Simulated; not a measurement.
## The F-SiC-H chair bilayer (AA) between two gates

How do the bands of the F-SiC-H chair bilayer (AA) follow a displacement field between two gates?

Program: an electronic-structure code. Level of theory: plane-wave DFT, PBE-D3(BJ), built-in PAW. Results are calculated unless marked as measured.

## (1) The starting structure

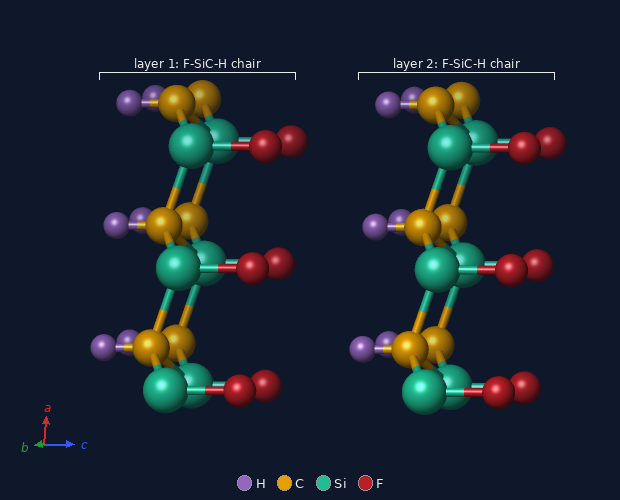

The starting structure, seen from the side, with the c axis across the page (hydrogen purple, carbon orange, silicon teal, fluorine red). 3×2×1 cells are drawn.

The cell holds 8 atoms: 2 H, 2 C, 2 Si and 2 F. Its edges and angles: a = 3.086 Å, b = 3.086 Å, c = 49.447 Å, α = 90.0°, β = 90.0°, γ = 120.0°. Regions: layer 1: F-SiC-H chair, 4 atoms (1 H, 1 C, 1 Si and 1 F); layer 2: F-SiC-H chair, 4 atoms (1 H, 1 C, 1 Si and 1 F). Vacuum lies along c.

## (2) Relaxation

The starting cell is a guess, so the in-plane lattice and the atoms are relaxed first, with the slab cut off from its images along the normal.

Input file input.yaml:

```yaml
crystal:
  lattice:
    - [3.0855, 0.0, 0.0]
    - [-1.54275, 2.6721213834, 0.0]
    - [0.0, 0.0, 49.4466666688]
  atoms:
    - { symbol: H, position: [0.6666666667, 0.3333333333, 0.4064985843] }
    - { symbol: C, position: [0.6666666667, 0.3333333333, 0.4281380612] }
    - { symbol: Si, position: [0.3333333333, 0.6666666667, 0.4407442362] }
    - { symbol: F, position: [0.3333333333, 0.6666666667, 0.4747202373] }
    - { symbol: H, position: [0.6666666667, 0.3333333333, 0.5252797627] }
    - { symbol: C, position: [0.6666666667, 0.3333333333, 0.5469192396] }
    - { symbol: Si, position: [0.3333333333, 0.6666666667, 0.5595254146] }
    - { symbol: F, position: [0.3333333333, 0.6666666667, 0.5935014157] }
  periodic: [true, true, false]
kpoints:
  mp_grid: { grid: [12, 12, 1] }
hamiltonian:
  xc: pbe
  dispersion: d3bj
scf:
  occupations: { method: fermi_dirac, width: 0.05 }
  convergence: { dr2_threshold: 1.0e-09 }
relax:
  f_tol: 0.004
  max_steps: 90
  cell: {}
output:
  write_potential: true
  write_density: true
  volumetric_format: npy
```

Launch:

```bash
$ dft run input.yaml --threads 4 --pin off --max-ram 6144MiB --backend cpu --events-out ev --progress --plain --runs-dir out
```

Numbers of over 12 decimals in the logs are rounded to 6 here.

Log:

```text
Warning: relax.cell: scf.convergence.dr2_threshold = 1e-9 eV is looser than the 2.15962793847e-10 eV advised for a relaxation that steers and ends on the stress (1e-10 eV for each atom of the cell: 8, times the square of relax.cell.stress_2d_tol = 0.05 N/m over 19.2 Å (the atoms' height at the walk's start and 5 Å past either face), 2.598e-2 GPa, over a crystal's default 0.05). What an SCF threshold leaves in a stress goes as its square root, and in the free energy as the threshold itself, and one threshold admits the most on a small cell: [figures from the program's tests cut] Set scf.convergence.dr2_threshold to 2.15962793847e-10 eV or tighter. [rest of the remark cut]
Engine: dft, aarch64-unknown-linux-gnu
Pseudopotentials: kind: paw
Pseudopotential: H, paw, valence charge 1, recommended cutoff 420 eV (normal), H.paw
Pseudopotential: C, paw, valence charge 4, recommended cutoff 420 eV (normal), C.paw
Pseudopotential: Si, paw, valence charge 4, recommended cutoff 420 eV (normal), Si.paw
Pseudopotential: F, paw, valence charge 7, recommended cutoff 420 eV (normal), F.paw
Functional definition: PBE
  parameter kappa = 0.804
  parameter beta = 0.066725
  exchange = pbe_x(kappa = kappa, mu = beta*pi^2/3)
  correlation = pbe_c(beta = beta)
Crystal: 8 atoms, lattice volume = 407.679 Å³
Basis set: ecut = 420 eV, 7917 PW (Γ), exchange–correlation on 48×48×720 points (8 copies of the dense FFT grid, shifted against one another)
Bands: 24, of which v1, the nominal top of the filled ones, is band 16 counted from 1 (15 counted from 0)
Symmetry: 6 space group operations
Space group: P3m1 (ITA 156), of the structure as read, at distance tolerance 7.4e-5 Å
k-points: 19 of 144 (time reversal used)
Non-local potential: H, projectors of the file, l = 0: 2, l = 1: 1
Non-local potential: C, projectors of the file, l = 0: 2, l = 1: 2, l = 2: 1
Non-local potential: Si, projectors of the file, l = 0: 2, l = 1: 2, l = 2: 2
Non-local potential: F, projectors of the file, l = 0: 2, l = 1: 2, l = 2: 1
PAW form: soft (Blöchl's): semilocal exchange-correlation on the pseudo side does not see the compensation charge
PAW one-centre angular grid: H, 110 points (default); XC on 64 Gauss nodes
PAW one-centre angular grid: C, 110 points (default); XC on 64 Gauss nodes
PAW one-centre angular grid: Si, 110 points (default); XC on 64 Gauss nodes
PAW one-centre angular grid: F, 110 points (default); XC on 64 Gauss nodes
Initial density: superposition of atomic densities (neutral atoms: chi_scale 0, normalization atom), corrected by the library's trained network
Initial wavefunctions: pseudopotential atomic-orbital guess
Functional: x = pbe(κ = 0.804, μ = 0.219515), c = pbe(β = 0.066725)
SCF iter   1: F=—  HF=-3425.703739 eV  |F-HF|=—  |Δ(HF+E_count)|=         —  Δρ=1.93e-3  dr2=2.10e-1  ethr=1.77e-3  ⟨swp⟩=14.9  Hψ=4023  notcnv=0  defer=9
preconditioner: auto → Resta (q_TF=auto, 1.785 Å⁻¹)  ε∞=1.7  [insulator: Δε(μ)=2.171 eV  Ē_g=11.503 eV  σ=0.050 eV  W_gap=1.00  n_scr=28 (ndim 8)  ℏωp=9.7 eV  f_vac=0.759  D(μ)=0.00/eV (n_scr^D=0)  ε∞_Penn≈1.7  vacuum switching on, ρ_ref=9.6e-3 e/Å³]
SCF iter   2: F=—  HF=-3425.618838 eV  |F-HF|=—  |Δ(HF+E_count)|=   8.49e-2  Δρ=1.80e-3  dr2=3.32e-2  ethr=6.57e-4  ⟨swp⟩=3.7  Hψ=981  notcnv=0  defer=46
preconditioner: auto → LDOS  [metal: Δε(μ)=0.140 eV  Ē_g=10.669 eV  σ=0.050 eV  W_gap=0.50  n_scr=28 (ndim 8)  ℏωp=9.7 eV  f_vac=0.761  D(μ)=0.38/eV (n_scr^D=6)  β→1.0]
SCF iter   3: F=—  HF=-3425.615336 eV  |F-HF|=—  |Δ(HF+E_count)|=   3.50e-3  Δρ=1.92e-3  dr2=2.07e-2  ethr=1.04e-4  ⟨swp⟩=4.7  Hψ=1394  notcnv=0  defer=40
SCF iter   4: F=—  HF=-3425.611929 eV  |F-HF|=—  |Δ(HF+E_count)|=   3.41e-3  Δρ=7.79e-4  dr2=6.38e-2  ethr=6.46e-5  ⟨swp⟩=3.1  Hψ=807  notcnv=0  defer=40  recentre
SCF iter   5: F=—  HF=-3425.615411 eV  |F-HF|=—  |Δ(HF+E_count)|=   3.48e-3  Δρ=7.71e-4  dr2=5.70e-2  ethr=6.46e-5  ⟨swp⟩=3.6  Hψ=875  notcnv=0  defer=40
SCF iter   6: F=—  HF=-3425.610297 eV  |F-HF|=—  |Δ(HF+E_count)|=   5.11e-3  Δρ=5.48e-4  dr2=1.38e-3  ethr=6.46e-5  ⟨swp⟩=2.7  Hψ=750  notcnv=0  defer=40
SCF iter   7: F=—  HF=-3425.610718 eV  |F-HF|=—  |Δ(HF+E_count)|=   4.21e-4  Δρ=3.64e-4  dr2=2.31e-2  ethr=4.30e-6  ⟨swp⟩=3.1  Hψ=1002  notcnv=0  defer=40
SCF iter   8: F=—  HF=-3425.610355 eV  |F-HF|=—  |Δ(HF+E_count)|=   3.62e-4  Δρ=2.72e-4  dr2=6.97e-3  ethr=4.30e-6  ⟨swp⟩=2.5  Hψ=786  notcnv=0  defer=40
SCF iter   9: F=—  HF=-3425.610099 eV  |F-HF|=—  |Δ(HF+E_count)|=   2.56e-4  Δρ=1.39e-4  dr2=2.24e-3  ethr=4.30e-6  ⟨swp⟩=1.8  Hψ=521  notcnv=0  defer=41
SCF iter  10: F=—  HF=-3425.610020 eV  |F-HF|=—  |Δ(HF+E_count)|=   7.95e-5  Δρ=2.81e-5  dr2=1.12e-4  ethr=4.30e-6  ⟨swp⟩=2.1  Hψ=517  notcnv=0  defer=41
SCF iter  11: F=—  HF=-3425.610019 eV  |F-HF|=—  |Δ(HF+E_count)|=   6.01e-7  Δρ=1.10e-5  dr2=1.66e-5  ethr=3.49e-7  ⟨swp⟩=2.2  Hψ=612  notcnv=0  defer=41
SCF iter  12: F=—  HF=-3425.610156 eV  |F-HF|=—  |Δ(HF+E_count)|=   1.37e-4  Δρ=8.54e-6  dr2=5.03e-6  ethr=5.19e-8  ⟨swp⟩=1.9  Hψ=534  notcnv=0  defer=41
SCF iter  13: F=—  HF=-3425.610155 eV  |F-HF|=—  |Δ(HF+E_count)|=   3.66e-7  Δρ=1.11e-5  dr2=9.33e-6  ethr=1.57e-8  ⟨swp⟩=2.5  Hψ=656  notcnv=0  defer=41
SCF iter  14: F=—  HF=-3425.610155 eV  |F-HF|=—  |Δ(HF+E_count)|=   1.60e-7  Δρ=4.64e-6  dr2=2.04e-6  ethr=1.57e-8  ⟨swp⟩=1.2  Hψ=442  notcnv=0  defer=41
SCF iter  15: F=—  HF=-3425.610180 eV  |F-HF|=—  |Δ(HF+E_count)|=   2.53e-5  Δρ=1.26e-6  dr2=1.57e-7  ethr=6.37e-9  ⟨swp⟩=1.5  Hψ=470  notcnv=0  defer=43
SCF iter  16: F=—  HF=-3425.610180 eV  |F-HF|=—  |Δ(HF+E_count)|=   2.72e-9  Δρ=6.54e-7  dr2=1.86e-9  ethr=4.91e-10  ⟨swp⟩=2.1  Hψ=610  notcnv=0  defer=43
SCF iter  17: F=-3425.610180 eV  HF=-3425.610180 eV  |F-HF|=1.60e-10  |Δ(HF+E_count)|=  5.09e-10  Δρ=9.95e-8  dr2=1.14e-10  ethr=3.13e-12  ⟨swp⟩=11.9  Hψ=3467  notcnv=0
SCF 1 converged in 17 iterations: F = -3425.610180 eV  dr2 = 1.14e-10
  greatest PAW one-centre occupation: 0.932 electrons in one spin orbital (limit 2), on the F atom at site 7 (counted from 0), in its partial waves of l = 0
relax step   1: F+E_penalty+E_count = -3425.61018041 eV  Δ(F+E_penalty+E_count) = +0.000e0 eV  max|allowed force component| = 2.446e0 eV/Å  Δτ_max = 0.0000 Å  P = +1.309 N/m  Ω = 407.679 Å³  fix = [c, alpha, beta]  reactions: c +0.000 N/m  (17 SCF iters, accepted)
Crystal: 8 atoms, lattice volume = 416.722 Å³
Basis set: ecut = 420 eV, 8073 PW (Γ), exchange–correlation on 48×48×720 points (8 copies of the dense FFT grid, shifted against one another)
Initial density: handed on by an earlier stage of this run
[...]
relax step   8: F+E_penalty+E_count = -3425.93781017 eV  Δ(F+E_penalty+E_count) = +1.699e-4 eV  max|allowed force component| = 1.504e-3 eV/Å  Δτ_max = 0.0007 Å  P = +0.003 N/m  Ω = 415.072 Å³  energy of the carried Pulay correction = -1.931e-4 eV  fix = [c, alpha, beta]  reactions: c +0.000 N/m  (6 SCF iters, accepted)
iter 1 solved again at ethr=1.53e-6 eV; its pass at ethr=3.10e-3 eV (dr2=4.88e-4 eV) is discarded
SCF iter   1: F=—  HF=-3425.938038 eV  |F-HF|=—  |Δ(HF+E_count)|=         —  Δρ=2.47e-5  dr2=8.25e-5  ethr=1.53e-6  ⟨swp⟩=5.0  Hψ=5941  notcnv=0
preconditioner: auto → LDOS  [metal: Δε(μ)=0.120 eV  Ē_g=10.890 eV  σ=0.050 eV  W_gap=0.45  n_scr=28 (ndim 8)  ℏωp=9.6 eV  f_vac=0.774  D(μ)=0.45/eV (n_scr^D=6)  β→1.0]
SCF iter   2: F=—  HF=-3425.937998 eV  |F-HF|=—  |Δ(HF+E_count)|=   3.94e-5  Δρ=2.03e-5  dr2=6.32e-5  ethr=2.58e-7  ⟨swp⟩=2.6  Hψ=582  notcnv=0
SCF iter   3: F=—  HF=-3425.937979 eV  |F-HF|=—  |Δ(HF+E_count)|=   1.91e-5  Δρ=1.05e-5  dr2=1.58e-5  ethr=1.97e-7  ⟨swp⟩=1.3  Hψ=470  notcnv=0
SCF iter   4: F=—  HF=-3425.937992 eV  |F-HF|=—  |Δ(HF+E_count)|=   1.26e-5  Δρ=3.74e-6  dr2=2.40e-6  ethr=4.94e-8  ⟨swp⟩=1.6  Hψ=505  notcnv=0
SCF iter   5: F=—  HF=-3425.937933 eV  |F-HF|=—  |Δ(HF+E_count)|=   5.90e-5  Δρ=3.23e-6  dr2=1.75e-6  ethr=7.49e-9  ⟨swp⟩=1.9  Hψ=539  notcnv=0
SCF iter   6: F=—  HF=-3425.937940 eV  |F-HF|=—  |Δ(HF+E_count)|=   6.79e-6  Δρ=2.61e-6  dr2=1.10e-6  ethr=5.47e-9  ⟨swp⟩=1.5  Hψ=465  notcnv=0
SCF iter   7: F=—  HF=-3425.937942 eV  |F-HF|=—  |Δ(HF+E_count)|=   2.09e-6  Δρ=1.74e-6  dr2=4.96e-7  ethr=3.44e-9  ⟨swp⟩=1.4  Hψ=467  notcnv=0
SCF iter   8: F=—  HF=-3425.937942 eV  |F-HF|=—  |Δ(HF+E_count)|=   2.25e-7  Δρ=1.32e-6  dr2=3.28e-7  ethr=1.55e-9  ⟨swp⟩=1.4  Hψ=487  notcnv=0
SCF iter   9: F=—  HF=-3425.937942 eV  |F-HF|=—  |Δ(HF+E_count)|=   1.02e-7  Δρ=1.20e-6  dr2=2.62e-7  ethr=1.03e-9  ⟨swp⟩=1.4  Hψ=464  notcnv=0
SCF iter  10: F=—  HF=-3425.937942 eV  |F-HF|=—  |Δ(HF+E_count)|=   2.48e-7  Δρ=4.09e-7  dr2=9.56e-9  ethr=8.19e-10  ⟨swp⟩=1.4  Hψ=463  notcnv=0
iter 11 met the thresholds in force, and the SCF goes on: an eigenvalue changes by 1.11 meV, over its tolerance of 1.07 meV (output.eigenvalues, Limitations)
SCF iter  11: F=-3425.937942 eV  HF=-3425.937942 eV  |F-HF|=1.19e-8  |Δ(HF+E_count)|=   6.80e-9  Δρ=1.16e-7  dr2=9.75e-11  ethr=3.13e-12  ⟨swp⟩=15.4  Hψ=4370  notcnv=0
iter 12 met the thresholds in force, and the SCF goes on: an eigenvalue changes by 1.85 meV, over its tolerance of 1.07 meV (output.eigenvalues, Limitations)
SCF iter  12: F=-3425.937942 eV  HF=-3425.937942 eV  |F-HF|=2.38e-8  |Δ(HF+E_count)|=   1.19e-8  Δρ=9.62e-8  dr2=9.22e-11  ethr=1.00e-12  ⟨swp⟩=8.0  Hψ=2886  notcnv=0
Mixer restart at iter 12: flushing history
SCF iter  13: F=-3425.937942 eV  HF=-3425.937942 eV  |F-HF|=1.58e-8  |Δ(HF+E_count)|=   2.48e-8  Δρ=4.09e-7  dr2=1.67e-8  ethr=1.00e-12  ⟨swp⟩=2.2  Hψ=760  notcnv=0  κ⁻¹=1.0e0(r=1)
SCF iter  14: F=-3425.937942 eV  HF=-3425.937942 eV  |F-HF|=2.82e-10  |Δ(HF+E_count)|=  8.40e-10  Δρ=1.54e-7  dr2=2.87e-10  ethr=1.00e-12  ⟨swp⟩=9.2  Hψ=3356  notcnv=0
SCF 9 converged in 14 iterations: F = -3425.937942 eV  dr2 = 2.87e-10
relax step   9: F+E_penalty+E_count = -3425.93794220 eV  Δ(F+E_penalty+E_count) = -1.320e-4 eV  max|allowed force component| = 1.487e-3 eV/Å  Δτ_max = 0.0000 Å  P = +0.006 N/m  Ω = 415.072 Å³  fix = [c, alpha, beta]  reactions: c +0.000 N/m  stress off target by 5.91e-3 N/m on what of the cell is left free  SCF on the basis re-selected at this cell (its energy is not comparable with the rows above)  (14 SCF iters)
basis re-selected at this cell: Δ(F+E_penalty+E_count) = -1.320e-4 eV, ΔP = +0.003 N/m vs the last step (what re-selecting the basis moved, of the pressure what is left beyond the Pulay correction that the steps carried, after the strain that the cell walked since its last selection, with what the two solves' SCF thresholds leave and, on support functions, any second-order correction that the steps lacked; it is no m [...]
WARN: The output density's exchange-correlation potential varies sharply where the density is thin. Do not read a vacuum level from v_tot or v_xc, or from such a field of the output density. On a cell that repeats whose density bears no net charge and no dipole along the vacuum's axis use v_es (v_loc + v_h of the components); under efield.dipole_correction with no amplitude use v_es + v_field, which holds any externa [...]
SCF converged after 14 iterations
an eigenvalue changed by more than its tolerance at an iteration that met the thresholds in force, so the SCF went on 2 times, its first undamped step at iteration 12: the last check found none over its tolerance
Free energy (F): -3425.937942 eV
Harris-Foulkes:  -3425.937942 eV  (|F-HF|=2.82e-10)
Internal energy: -3425.934282 eV  (E = F + TS)
E sigma→0 (E₀):  -3425.936112 eV
Entropy (-TS):   -0.003660 eV (-0.457 meV/atom)
Fermi energy:    -4.963151 eV
--- Per-component energies (eV) ---
  E_band       = -449.989174
  E_kinetic    = 711.833772
  E_local      = -101113.610436  (includes V_loc(G=0)·N_el)
  E_nonlocal   = 252.930297
  E_hartree    = 50147.608810
  E_xc         = -386.916101
  E_vxc        = -444.077559  (∫ρ·V_xc dr)
  E_paw        = -1626.562113  (= ΣΔE_a)
  E_vpaw       = -152.286392  (= ΣTr[D̂ρ^β])
  E_aug_tail   = 0.001578  (compensation charges beyond the density's cutoff)
  E_ewald      = 48589.606377
  E_disp       = -0.826466  (pairwise vdW)
  E_smearing   = -0.003660  (= −TS)
  E_closure    = 0.000000  (closes the sum)
  Σ components = -3425.937942   (vs F -3425.937942, Δ=0.00e0)
--- Forces (eV/Å), atoms counted from 1 ---
  atom   1  H     -0.00000000    -0.00000000    -0.00043549
  atom   2  C      0.00000000     0.00000000    -0.00060621
  atom   3  Si     0.00000000    -0.00000000     0.00148092
  atom   4  F      0.00000000     0.00000000    -0.00046591
  atom   5  H     -0.00000000    -0.00000000    -0.00107018
  atom   6  C     -0.00000000     0.00000000    -0.00002200
  atom   7  Si     0.00000000    -0.00000000     0.00140020
  atom   8  F      0.00000000     0.00000000    -0.00033294
  max |Σ_I F_I| component: 5.16e-5 eV/Å
--- 2D stress c σ (N/m, compression-positive) ---
        0.005905       0.000000       0.000000
        0.000000       0.005905      -0.000000
        0.000000      -0.000000       0.000000
  P = ½ c Tr σ = 0.0059 N/m
--- Band table (eV; the first three rows and the last of 19) ---
  k-point 0: bands = [... 12 lower, -8.0454, -8.0454, -4.9874, -4.9786, -4.9786, -3.8168, -3.2980, -3.0959, ... 4 higher]
  k-point 1: bands = [... 12 lower, -8.0918, -8.0739, -5.4991, -5.1034, -4.8503, -3.6744, -3.1373, -2.8278, ... 4 higher]
  k-point 2: bands = [... 12 lower, -8.2173, -8.1527, -6.6051, -5.4083, -4.4490, -3.2533, -2.7716, -2.5578, ... 4 higher]
  k-point 18: bands = [... 12 lower, -9.7758, -9.1922, -8.0457, -7.5975, -1.8058, -1.4759, -0.0010, 1.0625, ... 4 higher]
  the weakly bound empty levels are not read free of the cell's end (no_gap_told)
--- Relaxed structure (7 steps of the walk, 7 accepted, 2 SCFs on fresh bases) ---
  F+E_penalty+E_count = -3425.93794220 eV   max|allowed force component| = 1.487e-3 eV/Å   (the final SCF, on the basis selected at the relaxed cell)
  cell:  # Å, volume = 415.0723 Å³
    - [3.113351, 0.0, 0]
    - [-1.556675, 2.696241, 0]
    - [0, 0, 49.4466666688]
  atoms:
    - { symbol: H, position: [0.666667, 0.333333, 0.412164] }
    - { symbol: C, position: [0.666667, 0.333333, 0.434555] }
    - { symbol: Si, position: [0.333333, 0.666667, 0.445813] }
    - { symbol: F, position: [0.333333, 0.666667, 0.478183] }
    - { symbol: H, position: [0.666667, 0.333333, 0.520634] }
    - { symbol: C, position: [0.666667, 0.333333, 0.542967] }
    - { symbol: Si, position: [0.333333, 0.666667, 0.554359] }
    - { symbol: F, position: [0.333333, 0.666667, 0.586652] }
```

The job ended after 62 s (4 threads of Arm Neoverse V1, shared host; peak memory 0.9 GiB; 4 min of CPU time).

The steps of the relaxation:

| step | energy less that of the first step (eV) | largest force component (eV/Å) | volume (Å³) |
| --- | --- | --- | --- |
| 1 | 0.0000 | 2.4464 | 407.68 |
| 2 | -0.2397 | 1.4918 | 416.72 |
| 3 | -0.3200 | 0.2573 | 415.70 |
| 4 | -0.3223 | 0.0316 | 415.12 |
| 5 | -0.3226 | 0.0046 | 414.76 |
| 6 | -0.3226 | 0.0023 | 414.77 |
| 7* | -0.3278 | 0.0030 | 414.77 |
| 8 | -0.3276 | 0.0015 | 415.07 |
| 9* | -0.3278 | 0.0015 | 415.07 |

Relaxation steps marked * repeat the geometry before them on a plane-wave basis chosen anew for their cell, so energy and pressure can jump there.

The run keeps the 6 symmetry operations that it works with, so distortions that break them were not tested.

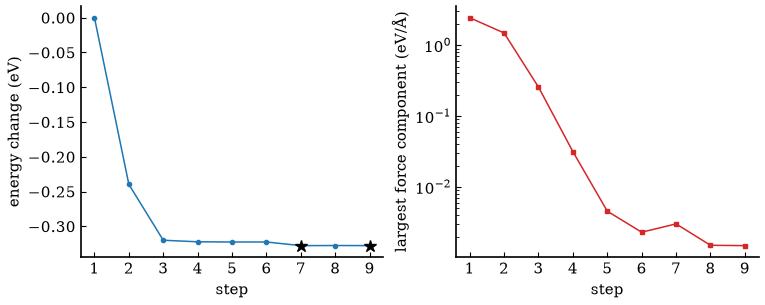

Energy and largest force along the relaxation. Stars mark steps on a basis chosen anew.

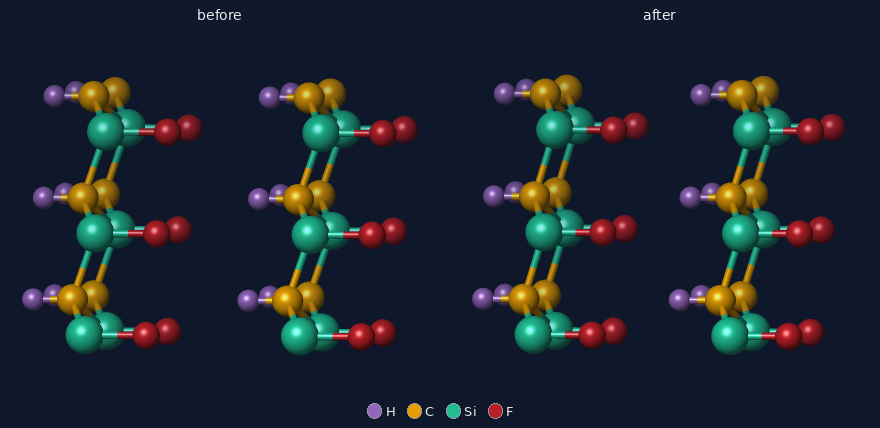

The structure before and after the relaxation, drawn at the same scale.

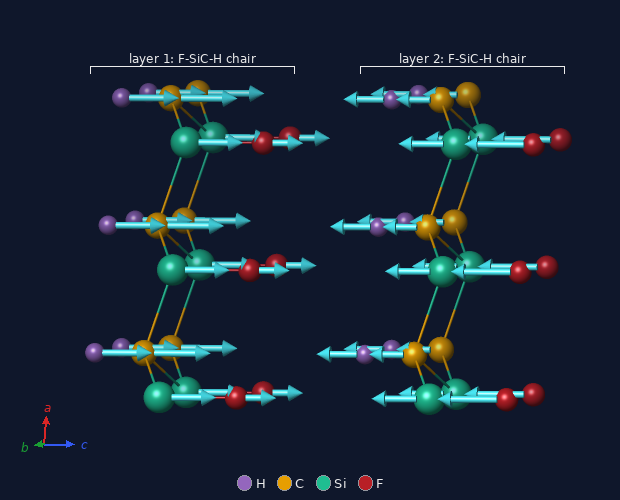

Displacements in the relaxation, exaggerated, measured against the changing cell; the longest in the cell stands for 0.34 Å. 3×2×1 cells are drawn.

| cell as run | before | after | change |
| --- | --- | --- | --- |
| a (Å) | 3.086 | 3.113 | +0.9 % |
| b (Å) | 3.086 | 3.113 | +0.9 % |

The atoms that moved most (Å, along periodic axes as changes of fractional coordinates times the final cell, across vacuum about the mean position):

| atom | dx | dy | dz | length |
| --- | --- | --- | --- | --- |
| F8 | 0.000 | 0.000 | -0.339 | 0.339 |
| C2 | 0.000 | 0.000 | 0.317 | 0.317 |
| H1 | 0.000 | 0.000 | 0.280 | 0.280 |
| Si7 | 0.000 | 0.000 | -0.255 | 0.255 |
| Si3 | 0.000 | 0.000 | 0.251 | 0.251 |
| H5 | 0.000 | 0.000 | -0.230 | 0.230 |
| C6 | 0.000 | 0.000 | -0.195 | 0.195 |
| F4 | 0.000 | 0.000 | 0.171 | 0.171 |

This step gave:

- energy at zero smearing: -3425.9361 eV

The lattice constant a goes from 3.086 to 3.113 Å.

(Continued in part 2 of 3.)

[Logs are printed without paths, hosts, clocks, repeated set-up lines and the standing remarks that a program may print on its own settings, such as how far it seeks lower states.]

[Hosts, paths, dates, database ids (printed as entryN), source tags and the programs' standing remarks are cut or masked in the printed files.]

[Maps of the electrostatic potential energy from the program leave out the sawtooth potential of an applied field or a dipole correction, so their vacuum need not be flat; planar profiles and work functions include it.]
